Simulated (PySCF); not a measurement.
# C5H10OSi (SMILES O=C[C@H]1CC[SiH2]C1): what the fields show

```tsv
atom	x (Å)	y (Å)	z (Å)
O	-0.4111	1.1172	1.8276
C	0.4992	0.3427	1.7140
C	1.0666	-0.0872	0.3994
C	0.2344	-1.3144	-0.0307
C	-1.1994	-0.8578	-0.3010
Si	-1.0372	0.9244	-0.9726
C	0.8380	1.0052	-0.6417
H	0.9416	-0.1481	2.6034
H	2.1197	-0.3624	0.5140
H	0.2766	-2.0987	0.7294
H	0.6771	-1.7098	-0.9470
H	-1.7771	-0.8702	0.6221
H	-1.6923	-1.5425	-0.9885
H	-1.2820	0.9468	-2.4235
H	-1.8588	1.9238	-0.3075
H	1.1853	1.9661	-0.2683
H	1.4122	0.7770	-1.5390
```

Geometry: GFN2-xTB.

Theory: PySCF 2.14.0, PBE0/pcSseg-1, SCF density, gas phase, non-relativistic.

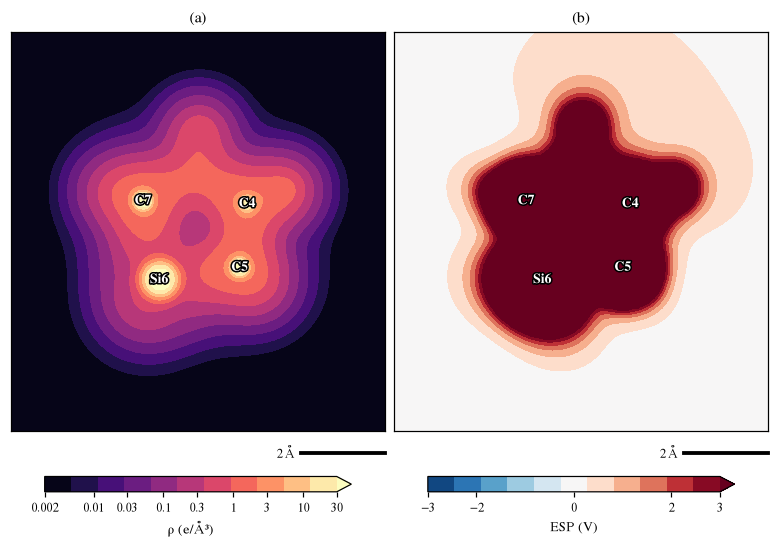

Figure 1. (a) electron density; (b) molecular electrostatic potential on the plane of atoms C5, Si6 and C7.

Read the bonding off the picture.

Answer.
- Atoms in the plane: C and Si.
- C–Si (1.91 Å): the density is about 0.91 e/Å³ at the midpoint.
- C–C (1.53 Å): ρ is about 1.6 e/Å³ halfway.
- The potential has no marked negative region in this plane.

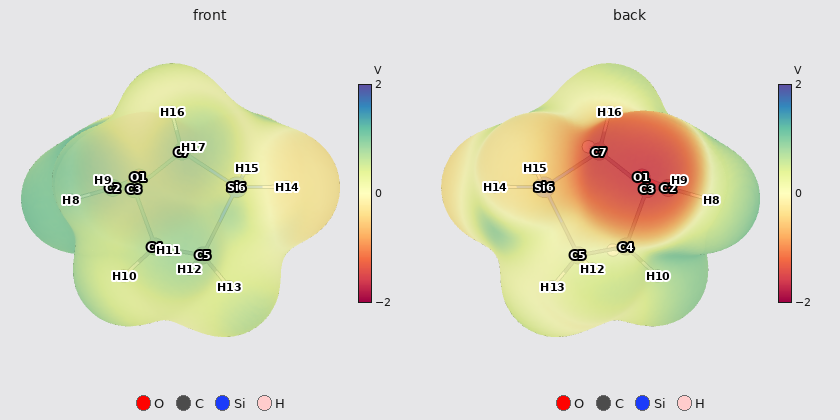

Figure 2. The molecular electrostatic potential painted on the density surface at 0.002 e/bohr³, seen from the front and from behind; red is negative and blue positive.

Which sites attract a positive test charge, and which a negative one?

Answer. A positive charge is drawn to the negative regions and a negative charge to the positive ones. The most negative region (about −1.6 V, or −37 kcal/mol for a unit charge) lies over O1, the most positive (about +1.1 V, or +25 kcal/mol for a unit charge) over the π face of C2. O1 is a likely acceptor of a hydrogen bond.

What dipole moment does the calculation give?

Answer. Its dipole moment is 2.61 D.

Run time: the PBE0/pcSseg-1 NMR shielding run behind this (17 atoms in its input) needed 56 s (wall time) on one thread of Arm Neoverse N1, with a peak memory of 0.81 GiB. The host was shared, so the time is rough.
